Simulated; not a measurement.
C6H4CoO8 (charge −2, doublet)

Input

```
crystal:
  periodic: [false, false, false]
  atoms:
    - {symbol: Co, position_ang: [0.002620, 0.002857, -0.001329]}
    - {symbol: O, position_ang: [0.637420, 1.166356, 1.377538]}
    - {symbol: C, position_ang: [1.531414, 0.857197, 2.250270]}
    - {symbol: O, position_ang: [1.969060, 1.617376, 3.119141]}
    - {symbol: C, position_ang: [2.056851, -0.590941, 2.166230]}
    - {symbol: C, position_ang: [2.570892, -0.942726, 0.764461]}
    - {symbol: O, position_ang: [3.728344, -1.333425, 0.601986]}
    - {symbol: O, position_ang: [1.702050, -0.808737, -0.185646]}
    - {symbol: H, position_ang: [1.202561, -1.260647, 2.384242]}
    - {symbol: H, position_ang: [2.848432, -0.746530, 2.913305]}
    - {symbol: O, position_ang: [-1.696426, 0.814670, 0.183335]}
    - {symbol: C, position_ang: [-2.569049, 0.944004, -0.764023]}
    - {symbol: O, position_ang: [-3.726169, 1.334402, -0.598372]}
    - {symbol: C, position_ang: [-2.060515, 0.588482, -2.166816]}
    - {symbol: C, position_ang: [-1.530912, -0.858206, -2.248768]}
    - {symbol: O, position_ang: [-1.968918, -1.621764, -3.114457]}
    - {symbol: O, position_ang: [-0.631999, -1.161922, -1.379248]}
    - {symbol: H, position_ang: [-1.209391, 1.260243, -2.391288]}
    - {symbol: H, position_ang: [-2.856286, 0.739320, -2.910559]}
basis:
  gaussian: {orbitals: def2-TZVP, fitting: {mean_field: def2-universal-jkfit}, initial_orbitals: start.molden}
total_charge: -2
magnetization: {spin_polarized: true, initial_magnetization: 1}
hamiltonian: {xc: pbe0, dispersion: d4}
scf: {omitted_lower_state_checks: [starts]}
output: {forces: true, orbitals: {seedname: orbitals}}
```

Run with:

```sh
dft run in.yaml --threads 2 --pin off --events-out ev --progress --plain --max-ram 32768MiB --backend cuda --devices 0, --max-vram 18GiB
```

Geometry: r2SCAN-D4/def2-SVP; ⟨S²⟩ = 0.89, above the pure value of 0.75; the highest occupied orbital lies above zero, a sign that basis and functional describe the outermost electron poorly; not at a stationary point (largest force 0.7 eV/Å).

Level of theory: UKS PBE0-D4/def2-TZVP.

### What will maps of the electron density, electron localisation function and spin density show?

C–O (1.23 Å): ρ at the midpoint is about 3.2 e/Å³; the ELF peaks at about 0.85 between the atoms; a polar covalent bond.
C–C (1.54 Å): ρ is about 1.6 e/Å³ halfway; the ELF peaks at about 0.95 between the atoms; localised, covalent bonding.
Co–O (1.91 Å): the density is about 0.62 e/Å³ at the midpoint; the ELF peaks at about 0.90 in the valence shell of O, 0.6 Å from its nucleus, and is about 0.15 at the midpoint.
C–H (1.10 Å): ρ at the midpoint is about 2 e/Å³; the ELF climbs to about 1 towards the hydrogen, as it does in any bond to H: an ordinary covalent bond to hydrogen.
The unpaired spin (1 electron) lies mostly on Co1 (about 1.0), in electrons by Hirshfeld's partition.

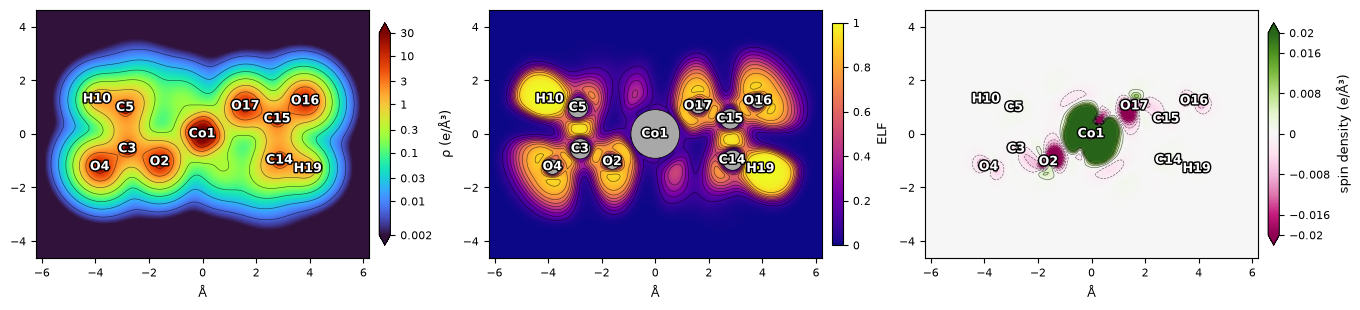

Computed electron density, electron localisation function and spin density on the plane of atoms O2, C3 and C5, in this order. Grey discs cover the atomic cores in the ELF map. 

Cost: the PBE0-D4/def2-TZVP single point behind this (19 atoms in its input) took 12 s of wall time on one NVIDIA H100 GPU, with 2 threads of AMD EPYC 7R13. The host and GPU were shared, so the time is rough. The program was a development build.
